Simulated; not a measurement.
**Stretching the linear Pd chain, moments started antiparallel**

Wanted: energy, moment and open channels of the linear Pd chain, moments started antiparallel from 12 % compression to 30 % stretch.

Main program and level: unnamed code; DFT PBE, plane waves, PAW; relaxation of a chain's period, in the first sound run; inputs show where later runs differ.

### Step 1. Set-up

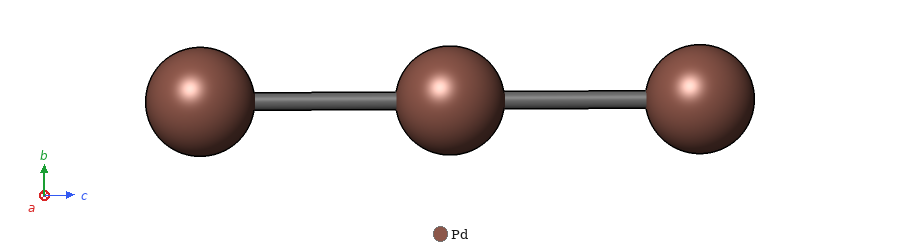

The starting structure, seen from the side, with the c axis across the page (palladium brown). Some periodic images of atoms are drawn too.

The cell holds 2 atoms: 2 Pd. Cell: a = 7.500 Å, b = 7.500 Å, c = 5.282 Å, α = 90.0°, β = 90.0°, γ = 90.0°. Vacuum lies along a and b. The structure's axis is c.

### Step 2. The relaxed wire

Band widths follow the bond lengths, so the chain is relaxed first. The atoms and the third cell vector are free; the box across stays fixed as vacuum. Moments are seeded so that a magnetic state can form if it lies lower. A Fermi-Dirac smearing is set since the result may be a metal. The pressure printed is a third of the stress's trace over the whole box, vacuum included; only the stress along the axis is relaxed.

input.yaml reads:

```yaml
crystal:
  lattice:
    - [7.5, 0.0, 0.0]
    - [0.0, 7.5, 0.0]
    - [0.0, 0.0, 5.282]
  atoms:
    - { symbol: Pd, position: [0.5, 0.5, 0.0], spin: 0.6 }
    - { symbol: Pd, position: [0.5, 0.5, 0.5], spin: -0.6 }
magnetization:
  spin_polarized: true
kpoints:
  mp_grid: { grid: [1, 1, 16] }
scf:
  occupations: { method: fermi_dirac, width: 0.05 }
hamiltonian:
  xc: pbe
relax:
  cell: { fix: [a, b, alpha, beta, gamma] }
  max_steps: 60
```

The run is started by

```bash
$ dft run input.yaml --threads 4 --pin off --max-ram 8192MiB --backend cpu --events-out ev --progress --plain --runs-dir out
```

Numbers of over 12 decimals in the logs are rounded to 6 here.

The log of the run:

```text
Engine: dft, aarch64-unknown-linux-gnu
Pseudopotentials: kind: paw
Pseudopotential: Pd, paw, valence charge 18, recommended cutoff 420 eV (normal), Pd.paw
Functional definition: PBE
  parameter kappa = 0.804
  parameter beta = 0.066725
  exchange = pbe_x(kappa = kappa, mu = beta*pi^2/3)
  correlation = pbe_c(beta = beta)
Crystal: 2 atoms, lattice volume = 297.113 Å³
Basis set: ecut = 420 eV, 5833 PW (Γ), exchange–correlation on 108×108×72 points (8 copies of the dense FFT grid, shifted against one another)
Bands: 23, of which v1, the nominal top of the filled ones, is band 18 counted from 1 (17 counted from 0)
Symmetry: 16 space group operations
Space group: P4/mmm (ITA 123), of the structure as read, at distance tolerance 6.7e-5 Å
Magnetic group: BNS 123.348 (UNI 1008), of the structure as read, at distance tolerance 6.7e-5 Å
k-points: 9 of 16
Non-local potential: Pd, projectors of the file, l = 0: 2, l = 1: 2, l = 2: 2, l = 3: 1
PAW form: soft (Blöchl's): semilocal exchange-correlation on the pseudo side does not see the compensation charge
PAW one-centre angular grid: Pd, 590 points (default); XC on 64 Gauss nodes
Initial density: superposition of atomic densities (neutral atoms: chi_scale 0, normalization atom)
Starting moments: Σ|m| = 1.2 μB on 2 of 2 sites
Starting magnetic order: antiferromagnet; a translation exchanges its spin sublattices: spin-degenerate at every k-point
Initial wavefunctions: pseudopotential atomic-orbital guess
Functional: x = pbe(κ = 0.804, μ = 0.219515), c = pbe(β = 0.066725)
SCF iter   1: F=—  HF=-13942.249945 eV  |F-HF|=—  |Δ(HF+E_count)|=         —  Δρ=2.85e-2 (↑2.85e-2 ↓2.85e-2)  dr2=1.11e1  dr2_m=2.43e-1  M=0.000 μB ∫|m|=0.459 μB  β_m=0.30  ethr=3.10e-3  ⟨swp⟩=5.8  Hψ=970  notcnv=0
preconditioner: auto → LDOS  [metal: Δε(μ)=0.026 eV  Ē_g=3.421 eV  σ=0.050 eV  W_gap=0.13  n_scr=38 (ndim 8)  ℏωp=9.6 eV  f_vac=0.746  D(μ)=6.31/eV (n_scr^D=38)]
spin=Collinear: LDOS preconditioning applied to the charge; magnetization (m = ρ↑ − ρ↓) channel mixes plain (no charge-response kernel on spin).
SCF iter   2: F=—  HF=-13941.078956 eV  |F-HF|=—  |Δ(HF+E_count)|=    1.17e0  Δρ=1.73e-2 (↑1.73e-2 ↓1.73e-2)  dr2=3.97e0  dr2_m=1.54e-1  M=0.000 μB ∫|m|=0.391 μB  β_m=0.30  ethr=3.10e-3  ⟨swp⟩=2.2  Hψ=412  notcnv=0
SCF iter   3: F=—  HF=-13940.471246 eV  |F-HF|=—  |Δ(HF+E_count)|=   6.08e-1  Δρ=8.04e-3 (↑8.04e-3 ↓8.04e-3)  dr2=3.04e-1  dr2_m=1.02e-1  M=0.000 μB ∫|m|=0.289 μB  β_m=0.30  ethr=3.10e-3  ⟨swp⟩=2.3  Hψ=342  notcnv=0
SCF iter   4: F=—  HF=-13940.481547 eV  |F-HF|=—  |Δ(HF+E_count)|=   1.03e-2  Δρ=5.34e-3 (↑5.34e-3 ↓5.34e-3)  dr2=8.96e-2  dr2_m=6.13e-2  M=0.000 μB ∫|m|=0.243 μB  β_m=0.30  ethr=8.45e-4  ⟨swp⟩=3.8  Hψ=477  notcnv=0
SCF iter   5: F=—  HF=-13940.482011 eV  |F-HF|=—  |Δ(HF+E_count)|=   4.64e-4  Δρ=3.97e-3 (↑3.97e-3 ↓3.97e-3)  dr2=1.41e-2  dr2_m=3.63e-2  M=0.000 μB ∫|m|=0.220 μB  β_m=0.30  ethr=2.49e-4  ⟨swp⟩=2.2  Hψ=331  notcnv=0
SCF iter   6: F=—  HF=-13940.495342 eV  |F-HF|=—  |Δ(HF+E_count)|=   1.33e-2  Δρ=3.05e-3 (↑3.05e-3 ↓3.05e-3)  dr2=1.34e-2  dr2_m=2.25e-2  M=0.000 μB ∫|m|=0.184 μB  β_m=0.30  ethr=3.92e-5  ⟨swp⟩=2.0  Hψ=342  notcnv=0
SCF iter   7: F=—  HF=-13940.496759 eV  |F-HF|=—  |Δ(HF+E_count)|=   1.42e-3  Δρ=2.24e-3 (↑2.24e-3 ↓2.24e-3)  dr2=3.14e-4  dr2_m=1.36e-2  M=0.000 μB ∫|m|=0.165 μB  β_m=0.30  ethr=3.74e-5  ⟨swp⟩=3.0  Hψ=334  notcnv=0
Mixer restart at iter 7: flushing history
spin-set hold released at iteration 7 (site moments contracting): the magnetisation degrees of freedom join the quasi-Newton model from the next iteration; the mixer history was flushed
SCF iter   8: F=—  HF=-13940.498645 eV  |F-HF|=—  |Δ(HF+E_count)|=   1.89e-3  Δρ=1.77e-3 (↑1.77e-3 ↓1.77e-3)  dr2=1.45e-4  dr2_m=8.47e-3  M=0.000 μB ∫|m|=0.145 μB  β_m=0.59  ethr=8.73e-7  ⟨swp⟩=2.0  Hψ=288  notcnv=0
SCF iter   9: F=—  HF=-13940.501945 eV  |F-HF|=—  |Δ(HF+E_count)|=   3.30e-3  Δρ=3.50e-4 (↑3.50e-4 ↓3.50e-4)  dr2=1.48e-5  dr2_m=3.29e-4  M=0.000 μB ∫|m|=0.068 μB  β_m=0.82  ethr=4.03e-7  ⟨swp⟩=3.0  Hψ=400  notcnv=0
SCF iter  10: F=—  HF=-13940.502096 eV  |F-HF|=—  |Δ(HF+E_count)|=   1.51e-4  Δρ=1.74e-4 (↑1.74e-4 ↓1.74e-4)  dr2=8.81e-5  dr2_m=6.09e-5  M=0.000 μB ∫|m|=0.038 μB  β_m=0.91  ethr=4.10e-8  ⟨swp⟩=2.6  Hψ=419  notcnv=0
SCF iter  11: F=—  HF=-13940.501958 eV  |F-HF|=—  |Δ(HF+E_count)|=   1.38e-4  Δρ=9.93e-5 (↑9.93e-5 ↓9.93e-5)  dr2=4.51e-5  dr2_m=1.53e-5  M=0.000 μB ∫|m|=0.020 μB  β_m=0.93  ethr=4.10e-8  ⟨swp⟩=2.1  Hψ=410  notcnv=0
SCF iter  12: F=—  HF=-13940.501991 eV  |F-HF|=—  |Δ(HF+E_count)|=   3.33e-5  Δρ=2.19e-5 (↑2.19e-5 ↓2.19e-5)  dr2=2.41e-7  dr2_m=1.24e-6  M=0.000 μB ∫|m|=0.006 μB  β_m=0.97  ethr=4.10e-8  ⟨swp⟩=2.0  Hψ=417  notcnv=0
SCF iter  13: F=—  HF=-13940.501994 eV  |F-HF|=—  |Δ(HF+E_count)|=   3.47e-6  Δρ=1.74e-6 (↑1.73e-6 ↓1.74e-6)  dr2=7.36e-9  dr2_m=2.15e-9  M=0.000 μB ∫|m|=0.000 μB  β_m=0.95  ethr=2.78e-10  ⟨swp⟩=5.0  Hψ=817  notcnv=0
SCF iter  14: F=-13940.501994 eV  HF=-13940.501994 eV  |F-HF|=1.16e-10  |Δ(HF+E_count)|=   4.69e-9  Δρ=4.23e-7 (↑4.23e-7 ↓4.22e-7)  dr2=7.68e-10  dr2_m=2.71e-11  M=0.000 μB ∫|m|=0.000 μB  ethr=2.04e-11  ⟨swp⟩=3.2  Hψ=578  notcnv=0
WARN: the starting moments were not kept: the SCF closed with an absolute magnetisation of 2.0e-5 μB, where they sum to 1.2 μB in size (2 sites). That is at most 0.1 of that sum. Measured as dr2_m measures the in/out step, that magnetisation stands 9.3e-11 eV from none, at or under the dr2_threshold of 1.0e-7 eV: it is no larger than a step whose dr2_m would equal this threshold. The system may hold no moment; this S [...]
SCF 1 converged in 14 iterations: F = -13940.501994 eV  dr2 = 7.68e-10
  greatest PAW one-centre occupation: 1.000 electrons in one spin orbital (limit 2), on the Pd atom at site 1 (counted from 0), in its partial waves of l = 0
relax step   1: F+E_penalty+E_count = -13940.50199449 eV  Δ(F+E_penalty+E_count) = +0.000e0 eV  max|allowed force component| = 0.000e0 eV/Å  Δτ_max = 0.0000 Å  P = -0.932 GPa  Ω = 297.113 Å³  fix = [a, b, alpha, beta, gamma]  reactions: a -0.115, b -0.115 GPa  (14 SCF iters, dr2 threshold 1.00e-7 eV, accepted)
Crystal: 2 atoms, lattice volume = 282.628 Å³
Basis set: ecut = 420 eV, 5561 PW (Γ), exchange–correlation on 108×108×72 points (8 copies of the dense FFT grid, shifted against one another)
Initial density: handed on by an earlier stage of this run
Starting moments: Σ|m| = 1.2 μB on 2 of 2 sites; this step starts from the density that it was given
Initial wavefunctions: those handed on with the density
[...]
iter 7 did not close the SCF: its close was put off for a magnetic moment that had not settled (scf_convergence_deferred on its scf_iter line)
SCF iter   7: F=-13940.749888 eV  HF=-13940.749888 eV  |F-HF|=1.58e-8  |Δ(HF+E_count)|=   2.55e-8  Δρ=2.57e-6 (↑2.57e-6 ↓2.57e-6)  dr2=5.44e-8  dr2_m=1.06e-9  M=0.000 μB ∫|m|=0.000 μB  β_m=0.92  ethr=5.56e-10  ⟨swp⟩=2.8  Hψ=741  notcnv=0
SCF iter   8: F=-13940.749888 eV  HF=-13940.749888 eV  |F-HF|=1.78e-9  |Δ(HF+E_count)|=   1.45e-8  Δρ=5.52e-7 (↑5.52e-7 ↓5.52e-7)  dr2=2.86e-9  dr2_m=3.82e-11  M=0.000 μB ∫|m|=0.000 μB  ethr=1.51e-10  ⟨swp⟩=2.0  Hψ=589  notcnv=0
the starting moments were not kept: the SCF closed with an absolute magnetisation of 8.7e-6 μB, where they sum to 1.2 μB in size (2 sites). That is at most 0.1 of that sum. Measured as dr2_m measures the in/out step, that magnetisation stands 1.1e-11 eV from none, at or under the dr2_threshold of 2.0e-7 eV: it is no larger than a step whose dr2_m would equal this threshold.
SCF 3 converged in 8 iterations: F = -13940.749888 eV  dr2 = 2.86e-9
relax step   3: F+E_penalty+E_count = -13940.74988824 eV  Δ(F+E_penalty+E_count) = -5.196e-2 eV  max|allowed force component| = 0.000e0 eV/Å  Δτ_max = 0.0000 Å  P = +0.162 GPa  Ω = 267.915 Å³  energy of the carried Pulay correction = +2.203e-3 eV  fix = [a, b, alpha, beta, gamma]  reactions: a -0.137, b -0.137 GPa  (8 SCF iters, dr2 threshold 2.00e-7 eV, accepted)
[...]
relax step   4: F+E_penalty+E_count = -13940.75755627 eV  Δ(F+E_penalty+E_count) = -7.668e-3 eV  max|allowed force component| = 0.000e0 eV/Å  Δτ_max = 0.0000 Å  P = -0.151 GPa  Ω = 272.680 Å³  energy of the carried Pulay correction = +1.838e-3 eV  fix = [a, b, alpha, beta, gamma]  reactions: a -0.134, b -0.134 GPa  (7 SCF iters, dr2 threshold 2.00e-7 eV, accepted)
[...]
relax step   5: F+E_penalty+E_count = -13940.75823016 eV  Δ(F+E_penalty+E_count) = -6.739e-4 eV  max|allowed force component| = 0.000e0 eV/Å  Δτ_max = 0.0000 Å  P = -0.092 GPa  Ω = 271.702 Å³  energy of the carried Pulay correction = +1.913e-3 eV  fix = [a, b, alpha, beta, gamma]  reactions: a -0.134, b -0.134 GPa  (6 SCF iters, dr2 threshold 8.71e-8 eV, accepted)
Initial wavefunctions: pseudopotential atomic-orbital guess (no wavefunctions were taken with the density)
iter 1 solved again at ethr=2.51e-7 eV; its pass at ethr=3.10e-3 eV (dr2=9.02e-5 eV) is discarded
SCF iter   1: F=—  HF=-13940.755524 eV  |F-HF|=—  |Δ(HF+E_count)|=         —  Δρ=8.88e-5 (↑8.88e-5 ↓8.88e-5)  dr2=1.40e-5  dr2_m=1.85e-11  M=0.000 μB ∫|m|=0.000 μB  β_m=0.30  ethr=2.51e-7  ⟨swp⟩=3.0  Hψ=1508  notcnv=0
preconditioner: auto → LDOS  [metal: Δε(μ)=0.069 eV  Ē_g=5.046 eV  σ=0.050 eV  W_gap=0.33  n_scr=38 (ndim 8)  ℏωp=10.1 eV  f_vac=0.721  D(μ)=5.90/eV (n_scr^D=38)]
spin=Collinear: LDOS preconditioning applied to the charge; magnetization (m = ρ↑ − ρ↓) channel mixes plain (no charge-response kernel on spin).
SCF iter   2: F=—  HF=-13940.755534 eV  |F-HF|=—  |Δ(HF+E_count)|=   1.00e-5  Δρ=5.96e-5 (↑5.96e-5 ↓5.96e-5)  dr2=6.39e-6  dr2_m=8.84e-12  M=0.000 μB ∫|m|=0.000 μB  β_m=0.54  ethr=3.88e-8  ⟨swp⟩=2.3  Hψ=354  notcnv=0
SCF iter   3: F=—  HF=-13940.755539 eV  |F-HF|=—  |Δ(HF+E_count)|=   5.19e-6  Δρ=1.06e-5 (↑1.06e-5 ↓1.06e-5)  dr2=1.84e-7  dr2_m=1.78e-12  M=0.000 μB ∫|m|=0.000 μB  β_m=0.58  ethr=1.78e-8  ⟨swp⟩=2.7  Hψ=369  notcnv=0
SCF iter   4: F=—  HF=-13940.755381 eV  |F-HF|=—  |Δ(HF+E_count)|=   1.58e-4  Δρ=2.15e-6 (↑2.15e-6 ↓2.15e-6)  dr2=2.56e-8  dr2_m=2.07e-13  M=0.000 μB ∫|m|=0.000 μB  β_m=0.76  ethr=5.12e-10  ⟨swp⟩=2.0  Hψ=352  notcnv=0
SCF iter   5: F=—  HF=-13940.755381 eV  |F-HF|=—  |Δ(HF+E_count)|=   1.05e-7  Δρ=3.19e-7 (↑3.19e-7 ↓3.19e-7)  dr2=1.82e-9  dr2_m=1.50e-14  M=0.000 μB ∫|m|=0.000 μB  β_m=0.84  ethr=7.12e-11  ⟨swp⟩=2.0  Hψ=295  notcnv=0
SCF iter   6: F=—  HF=-13940.755381 eV  |F-HF|=—  |Δ(HF+E_count)|=   1.72e-7  Δρ=1.09e-7 (↑1.09e-7 ↓1.09e-7)  dr2=1.01e-10  dr2_m=1.98e-15  M=0.000 μB ∫|m|=0.000 μB  β_m=0.92  ethr=5.05e-12  ⟨swp⟩=2.0  Hψ=295  notcnv=0
SCF iter   7: F=-13940.755381 eV  HF=-13940.755381 eV  |F-HF|=3.64e-12  |Δ(HF+E_count)|=  6.18e-11  Δρ=2.22e-8 (↑2.22e-8 ↓2.22e-8)  dr2=1.26e-12  dr2_m=1.51e-16  M=0.000 μB ∫|m|=0.000 μB  ethr=1.00e-12  ⟨swp⟩=5.0  Hψ=831  notcnv=0
the starting moments were not kept: the SCF closed with an absolute magnetisation of 9.0e-9 μB, where they sum to 1.2 μB in size (2 sites). That is at most 0.1 of that sum. Measured as dr2_m measures the in/out step, that magnetisation stands 1.7e-17 eV from none, at or under the dr2_threshold of 2.0e-11 eV: it is no larger than a step whose dr2_m would equal this threshold.
SCF 6 converged in 7 iterations: F = -13940.755381 eV  dr2 = 1.26e-12
relax step   6: F+E_penalty+E_count = -13940.75538121 eV  Δ(F+E_penalty+E_count) = +2.849e-3 eV  max|allowed force component| = 0.000e0 eV/Å  Δτ_max = 0.0000 Å  P = -0.088 GPa  Ω = 271.702 Å³  fix = [a, b, alpha, beta, gamma]  reactions: a -0.131, b -0.131 GPa  stress off target by 2.59e-3 GPa on what of the cell is left free  SCF on the basis re-selected at this cell (its energy is not comparable with the rows above)  (7 SCF iters)
basis re-selected at this cell: Δ(F+E_penalty+E_count) = +2.849e-3 eV, ΔP = +0.004 GPa vs the last step (what re-selecting the basis moved, of the pressure what is left beyond the Pulay correction that the steps carried, after the strain that the cell walked since its last selection, with what the two solves' SCF thresholds leave and, on support functions, any second-order correction that the steps lacked; it is no measure of the basis error at this ecutwfc). This SCF's stress stands 2.59e-3 GPa from its target on what of the cell is left free (relax.cell.stress_tol is 5.00e-2 GPa) and its largest allowed force component is 0.00e0 eV/Å (relax.f_tol is 1.00e-2 eV/Å): [rest of the remark cut]
SCF converged after 7 iterations
Magnetization: 0.0000 μB (18.0000 up, 18.0000 down)
Absolute magnetization: 0.0000 μB (∫|ρ↑−ρ↓|, with the PAW one-centre terms)
Spin contamination: 0.0000 ħ² per cell (⟨S²⟩ above its minimum at these occupations)
Per-site moments (μB) at R_I (Å): [(2.7862573061725613e-9, 0.996242), (-2.7862573061725613e-9, 0.996242)]
Free energy (F): -13940.755381 eV
Harris-Foulkes:  -13940.755381 eV  (|F-HF|=3.64e-12)
Internal energy: -13940.707690 eV  (E = F + TS)
E sigma→0 (E₀):  -13940.731535 eV
Entropy (-TS):   -0.047691 eV (-23.846 meV/atom)
Fermi energy:    -2.638107 eV
--- Per-component energies (eV) ---
  E_band       = -1048.073886
  E_kinetic    = 1029.413992
  E_local      = -11443.459830  (includes V_loc(G=0)·N_el)
  E_nonlocal   = 439.081419
  E_hartree    = 5003.549595
  E_xc         = -331.710060
  E_vxc        = -415.068546  (∫ρ·V_xc dr)
  E_paw        = -7504.346424  (= ΣΔE_a)
  E_vpaw       = -665.140537  (= ΣTr[D̂ρ^β])
  E_aug_tail   = 0.000420  (compensation charges beyond the density's cutoff)
  E_ewald      = -1133.236802
  E_smearing   = -0.047691  (= −TS)
  E_closure    = 0.000000  (closes the sum)
  Σ components = -13940.755381   (vs F -13940.755381, Δ=0.00e0)
--- Forces (eV/Å), atoms counted from 1 ---
  atom   1  Pd     0.00000000     0.00000000     0.00000000
  atom   2  Pd     0.00000000     0.00000000     0.00000000
  max |Σ_I F_I| component: 4.04e-28 eV/Å
--- Stress (GPa, compression-positive) ---
       -0.131164       0.000000       0.000000
        0.000000      -0.131164       0.000000
        0.000000       0.000000      -0.002591
  P = ⅓ Tr σ = -0.0883 GPa (-0.883 kbar)
--- Relaxed structure (5 steps of the walk, 5 accepted, 1 SCFs on fresh bases) ---
  F+E_penalty+E_count = -13940.75538121 eV   max|allowed force component| = 0.000e0 eV/Å   (the final SCF, on the basis selected at the relaxed cell)
  cell:  # Å, volume = 271.7023 Å³
    - [7.5, 0.0, 0.0]
    - [0.0, 7.5, 0.0]
    - [0.0, 0.0, 4.830264]
  atoms:
    - { symbol: Pd, position: [0.5, 0.5, 0.0] }
    - { symbol: Pd, position: [0.5, 0.5, 0.5] }
```

The job ended after 7.9 s (4 threads of Arm Neoverse V1, shared host; peak memory 0.57 GiB).

Relaxation path:

| step | energy less that of the first step (eV) | largest force component (eV/Å) | pressure (GPa) | volume (Å³) |
| --- | --- | --- | --- | --- |
| 1 | 0.0000 | 0.0000 | -0.93 | 297.11 |
| 2 | -0.1959 | 0.0000 | -0.61 | 282.63 |
| 3 | -0.2479 | 0.0000 | 0.16 | 267.91 |
| 4 | -0.2556 | 0.0000 | -0.15 | 272.68 |
| 5 | -0.2562 | 0.0000 | -0.09 | 271.70 |
| 6* | -0.2534 | 0.0000 | -0.09 | 271.70 |

Relaxation steps marked * repeat the geometry before them on a plane-wave basis chosen anew for their cell, so energy and pressure can jump there.

The run keeps the 16 symmetry operations that it works with, so distortions that break them were not tested.

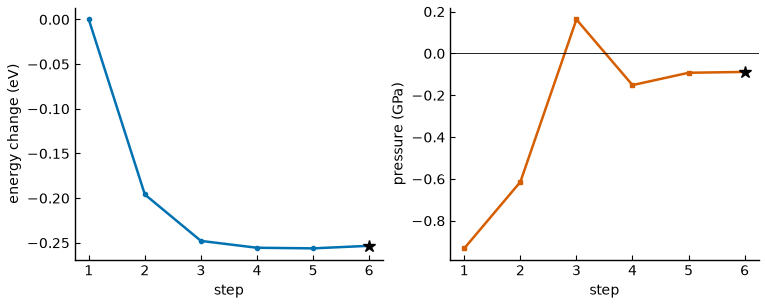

Energy and pressure along the relaxation. Stars mark steps on a basis chosen anew.

| cell as run | before | after | change |
| --- | --- | --- | --- |
| c (Å) | 5.282 | 4.830 | -8.6 % |

Final coordinates:

```cif
data_structure
_symmetry_space_group_name_H-M 'P 1'
_symmetry_Int_Tables_number 1
_cell_length_a 7.5000
_cell_length_b 7.5000
_cell_length_c 4.8303
_cell_angle_alpha 90.000
_cell_angle_beta 90.000
_cell_angle_gamma 90.000
_cell_volume 271.70
loop_
_atom_site_label
_atom_site_type_symbol
_atom_site_fract_x
_atom_site_fract_y
_atom_site_fract_z
_atom_site_occupancy
Pd1 Pd 0.50000 0.50000 0.00000 1
Pd2 Pd 0.50000 0.50000 0.50000 1
```

This step gave:

```yaml
energy_at_zero_smearing: -13940.7315 eV
cell_length_along_the_wire: 4.830 Å
```

The cell's length comes to 4.830 Å with no moment. The two atoms stand evenly on a line, so the true period is half of it.

[end of part 1 of 3]

[Logs are printed without paths, hosts, clocks, repeated set-up lines and the standing remarks that a program may print on its own settings, such as how far it seeks lower states.]

[Hosts, paths, dates, database ids (printed as entryN), source tags and the programs' standing remarks are cut or masked in the printed files.]
